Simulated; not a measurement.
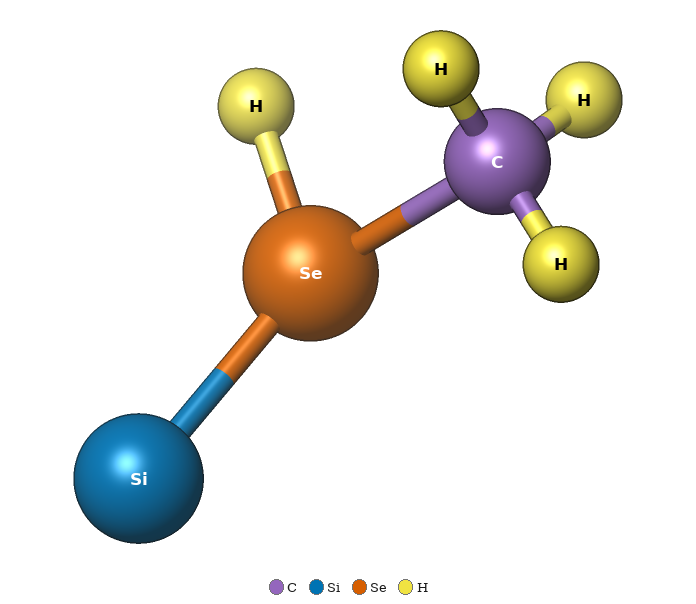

The computed structure is the end point of a PBE0-D4/def2-TZVP optimisation. No frequency run is at hand to confirm it as a minimum. Properties computed with RKS PBE0-D4/def2-TZVPP.

Predict the main results.

The species is CH₄SeSi.
- HOMO energy (Kohn–Sham orbital): −4.57 eV
- LUMO energy (Kohn–Sham orbital): −2.43 eV
- HOMO–LUMO gap: 2.14 eV
- dispersion correction: −12.7 kJ/mol

Cost: the PBE0-D4/def2-TZVPP run behind this (7 atoms in its input) needed 3.2 s of wall time on 2 threads of Arm Neoverse V1. The host was shared, and the program was a development build.
